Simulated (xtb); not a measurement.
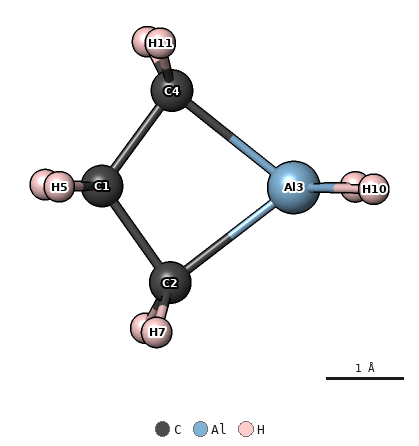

The structure (ball-and-stick view, seen at a tilt; atoms are numbered from 1 in the order of the input). Sticks mark near contacts. Bond lengths as drawn: Al–C 2.05 Å, Al–H 1.61 Å, C–C 1.56 Å and C–H 1.10 Å.

**C$_{3}$H$_{8}$Al: energy and gradient calculation**

The run: energy and gradient calculation of C$_{3}$H$_{8}$Al, multiplicity 2. Method and program: GFN1-xTB (xtb 6.7.1).

The geometry comes from this level: GFN2-xTB.

## The input (in.coord)
```
$coord angs
    -0.8901900     0.1307300    -0.5487800  C
     0.3861800     1.0159700    -0.6547800  C
     1.2505600    -0.1899800     0.7600800  Al
    -0.6264700    -0.9769500     0.5131100  C
    -1.1279800    -0.3175500    -1.5209700  H
    -1.7592000     0.7374300    -0.2661200  H
     0.7291600     1.0436800    -1.7016900  H
     0.1257900     2.0620600    -0.4246300  H
     1.5870700     0.4825400     2.1891500  H
     2.4987800    -1.1019900     0.2953500  H
    -0.7818100    -1.9679600     0.0557800  H
    -1.3918900    -0.9179700     1.3035000  H
$end
```

## File xcontrol
```
$chrg 0
$spin 1
$end
```

Machine: 1 thread of Intel Xeon (Granite Rapids), 96 GiB of memory available, shared host.

Run as:
```bash
xtb in.coord --grad --gfn1 --input xcontrol | tee in.out
```

## Log
```
* xtb version 6.7.1
   ID    Z sym.   atoms
    1    6 C      1, 2, 4
    2   13 Al     3
    3    1 H      5-12

           -------------------------------------------------
          |                Calculation Setup                |
           -------------------------------------------------

          program call               : xtb in.coord --grad --gfn1 --input xcontrol
          coordinate file            : in.coord
          omp threads                :                     1

molecular fragmentation (1/2 indicates fragments):
111112111211
# atoms in fragment 1/2:    10     2
 fragment masses (1/2) :       69.06        2.02
CMA distance (Bohr)    :   0.441
constraining FC (au)   :  0.0500
########################################################################
[WARNING] Please study the warnings concerning your input carefully
-1- prog_main_parseArguments: The use of '--gfn1' is discouraged, please use '--gfn 1' next time
########################################################################

           -------------------------------------------------
          |                 G F N 1 - x T B                 |
           -------------------------------------------------

      * Hamiltonian:
        H0-scaling (s, p, d)           1.850000    2.250000    2.000000
        zeta-weighting                 0.000000
      * Dispersion:
        s8                             2.400000
        a1                             0.630000
        a2                             5.000000
        s9                             0.000000
      * Repulsion:
        kExp                           1.500000
        rExp                           1.000000
      * Coulomb:
        alpha                          2.000000
        third order                    atomic
        anisotropic                    false
      * Halogen bond correction:
        rad-scale                      1.300000
        damping                        0.440000

          ...................................................
          :                      SETUP                      :
          :.................................................:
          :  # basis functions                  38          :
          :  # atomic orbitals                  37          :
          :  # shells                           25          :
          :  # electrons                        23          :
          :  # halogen bonds                     0          :
          :  max. iterations                   250          :
          :  Hamiltonian                  GFN1-xTB          :
          :  restarted?                      false          :
          :  GBSA solvation                  false          :
          :  PC potential                    false          :
          :  electronic temp.          300.0000000     K    :
          :  accuracy                    1.0000000          :
          :  -> integral cutoff          0.2500000E+02      :
          :  -> integral neglect         0.1000000E-07      :
          :  -> SCF convergence          0.1000000E-05 Eh   :
          :  -> wf. convergence          0.2000000E-04 e    :
          :  Broyden damping             0.4000000          :
          :  net charge                          0          :
          :  unpaired electrons                  1          :
          ...................................................

 iter      E             dE          RMSdq      gap      omega  full diag
   1    -11.8866279 -0.118866E+02  0.729E+00    6.19       0.0  T
   2    -11.9413352 -0.547073E-01  0.450E+00    7.06       1.0  T
   3    -11.9348616  0.647355E-02  0.120E+00    6.75       1.0  T
   4    -11.9429105 -0.804886E-02  0.322E-01    7.02       1.0  T
   5    -11.9388501  0.406036E-02  0.559E-01    6.97       1.0  T
   6    -11.9438702 -0.502008E-02  0.142E-01    6.99       1.0  T
   7    -11.9442184 -0.348202E-03  0.135E-02    7.00       2.1  T
   8    -11.9442201 -0.168785E-05  0.525E-03    6.99       5.5  T
   9    -11.9442205 -0.359685E-06  0.164E-03    6.99      17.6  T
  10    -11.9442205 -0.279464E-07  0.752E-04    6.99      38.4  T
  11    -11.9442205 -0.898195E-08  0.189E-04    6.99     152.6  T
  12    -11.9442205 -0.579535E-09  0.346E-05    6.99     833.9  T

   *** convergence criteria satisfied after 12 iterations ***

         #    Occupation            Energy/Eh            Energy/eV
      -------------------------------------------------------------
         1        2.0000           -0.6522874             -17.7496
       ...           ...                  ...                  ...
         6        2.0000           -0.5084113             -13.8346
         7        2.0000           -0.5050120             -13.7421
         8        2.0000           -0.4859236             -13.2227
         9        2.0000           -0.4725988             -12.8601
        10        2.0000           -0.4327362             -11.7754
        11        1.6057           -0.4076985             -11.0940
        12        1.3943           -0.4068828             -11.0718 (HOMO)
        13                         -0.1498474              -4.0776 (LUMO)
        14                         -0.1209240              -3.2905
        15                         -0.1187456              -3.2312
        16                         -0.1170902              -3.1862
        17                         -0.1050887              -2.8596
       ...                                ...                  ...
        37                          1.0913397              29.6969
      -------------------------------------------------------------
                  HL-Gap            0.2570354 Eh            6.9943 eV
             Fermi-level           -0.3428279 Eh           -9.3288 eV

 SCC (total)                   0 d,  0 h,  0 min,  0.007 sec
 SCC setup                      ...        0 min,  0.000 sec (  0.847%)
 Dispersion                     ...        0 min,  0.000 sec (  0.384%)
 classical contributions        ...        0 min,  0.000 sec (  0.160%)
 integral evaluation            ...        0 min,  0.002 sec ( 23.583%)
 iterations                     ...        0 min,  0.002 sec ( 28.231%)
 molecular gradient             ...        0 min,  0.003 sec ( 45.569%)
 printout                       ...        0 min,  0.000 sec (  1.153%)

         :::::::::::::::::::::::::::::::::::::::::::::::::::::
         ::                     SUMMARY                     ::
         :::::::::::::::::::::::::::::::::::::::::::::::::::::
         :: total energy             -11.820400054808 Eh    ::
         :: gradient norm              0.047836491872 Eh/a0 ::
         :: HOMO-LUMO gap              6.994289416634 eV    ::
         ::.................................................::
         :: SCC energy               -11.944220505581 Eh    ::
         :: -> electrostatic           0.005131820058 Eh    ::
         :: repulsion energy           0.127386167791 Eh    ::
         :: dispersion energy         -0.003565717018 Eh    ::
         :: halogen bond corr.         0.000000000000 Eh    ::
         :: add. restraining           0.000000000000 Eh    ::
         :: total charge               0.000000000002 e     ::
         :::::::::::::::::::::::::::::::::::::::::::::::::::::

           -------------------------------------------------
          |                Property Printout                |
           -------------------------------------------------

    * Orbital Energies and Occupations

         #    Occupation            Energy/Eh            Energy/eV
      -------------------------------------------------------------
         1        2.0000           -0.6522874             -17.7496
         2        2.0000           -0.6195485             -16.8588
         3        2.0000           -0.5896101             -16.0441
         4        2.0000           -0.5581548             -15.1882
         5        2.0000           -0.5446980             -14.8220
         6        2.0000           -0.5084113             -13.8346
         7        2.0000           -0.5050120             -13.7421
         8        2.0000           -0.4859236             -13.2227
         9        2.0000           -0.4725988             -12.8601
        10        2.0000           -0.4327362             -11.7754
        11        1.6057           -0.4076985             -11.0940
        12        1.3943           -0.4068828             -11.0718 (HOMO)
        13                         -0.1498474              -4.0776 (LUMO)
        14                         -0.1209240              -3.2905
        15                         -0.1187456              -3.2312
        16                         -0.1170902              -3.1862
        17                         -0.1050887              -2.8596
        18                         -0.0995656              -2.7093
        19                         -0.0590491              -1.6068
        20                         -0.0537312              -1.4621
        21                         -0.0465282              -1.2661
        22                         -0.0336880              -0.9167
        23                         -0.0255947              -0.6965
       ...                                ...                  ...
        37                          1.0913397              29.6969
      -------------------------------------------------------------
                  HL-Gap            0.2570354 Eh            6.9943 eV
             Fermi-level           -0.3428279 Eh           -9.3288 eV

  Mulliken/CM5 charges         n(s)   n(p)   n(d)
     1C    -0.01545 -0.11487   1.031  2.985  0.000
     2C    -0.13120 -0.20700   1.079  3.052  0.000
     3Al    0.31056  0.10137   1.254  1.217  0.219
     4C    -0.13121 -0.20702   1.079  3.052  0.000
     5H     0.03286  0.08711   0.967  0.000  0.000
     6H     0.03350  0.08766   0.967  0.000  0.000
     7H     0.04035  0.09371   0.960  0.000  0.000
     8H     0.04054  0.09408   0.959  0.000  0.000
     9H    -0.13053 -0.06157   1.131  0.000  0.000
    10H    -0.13030 -0.06124   1.130  0.000  0.000
    11H     0.04049  0.09392   0.960  0.000  0.000
    12H     0.04039  0.09385   0.960  0.000  0.000

Wiberg/Mayer (AO) data.
largest (>0.10) Wiberg bond orders for each atom

 ---------------------------------------------------------------------------
     #   Z sym  total        # sym  WBO       # sym  WBO       # sym  WBO
 ---------------------------------------------------------------------------
     1   6 C    3.957 --     2 C    0.975     4 C    0.975     5 H    0.966
                             6 H    0.964
     2   6 C    3.550 --     1 C    0.975     7 H    0.949     8 H    0.948
                             3 Al   0.587
     3  13 Al   2.997 --    10 H    0.815     9 H    0.814     4 C    0.587
                             2 C    0.587
     4   6 C    3.550 --     1 C    0.975    12 H    0.949    11 H    0.948
                             3 Al   0.587
     5   1 H    0.999 --     1 C    0.966
     6   1 H    0.998 --     1 C    0.964
     7   1 H    0.995 --     2 C    0.949
     8   1 H    0.995 --     2 C    0.948
     9   1 H    0.933 --     3 Al   0.814
    10   1 H    0.933 --     3 Al   0.815
    11   1 H    0.995 --     4 C    0.948
    12   1 H    0.995 --     4 C    0.949
 ---------------------------------------------------------------------------

Topologies differ in total number of bonds
Writing topology from bond orders to xtbtopo.mol

 dipole moment from electron density (au)
     X       Y       Z
  -1.1345   0.1727  -0.6883  total (Debye):    3.401

           -------------------------------------------------
          | TOTAL ENERGY              -11.820400054808 Eh   |
          | GRADIENT NORM               0.047836491872 Eh/α |
          | HOMO-LUMO GAP               6.994289416634 eV   |
           -------------------------------------------------

------------------------------------------------------------------------
------------------------------------------------------------------------
 total:
 *  cpu-time:     0 d,  0 h,  0 min,  0.012 sec
 * ratio c/w:     1.000 speedup
 SCF:
 *  cpu-time:     0 d,  0 h,  0 min,  0.007 sec
 * ratio c/w:     1.000 speedup
```

## Standard error
```
normal termination of xtb
```

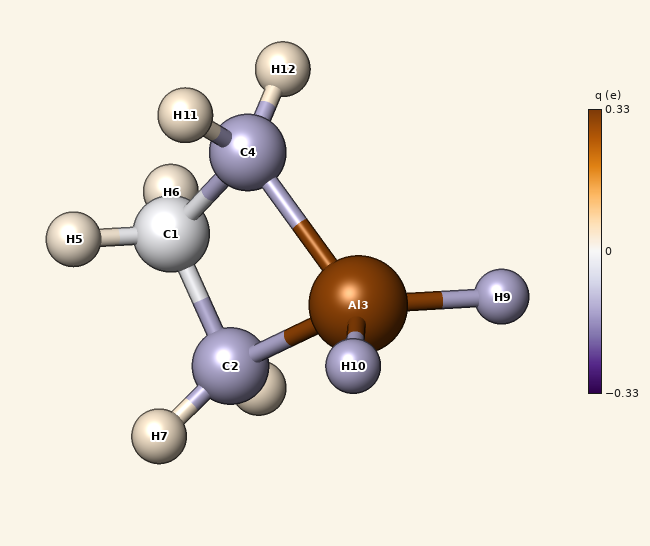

Mulliken charges, as the colour of each atom (ball-and-stick view, seen at a tilt; atoms are numbered from 1 in the order of the input). By element: C −0.13 to −0.02, Al +0.31 and H −0.13 to +0.04 e.

## Summary

```tsv
quantity	value
outcome	converged
electrons treated	23
total energy	−11.820400 hartree
dispersion energy	−0.003566 hartree
basis functions	38
largest force	1.265 eV/Å
dipole moment	3.40 D
peak memory	0.068 GiB
```
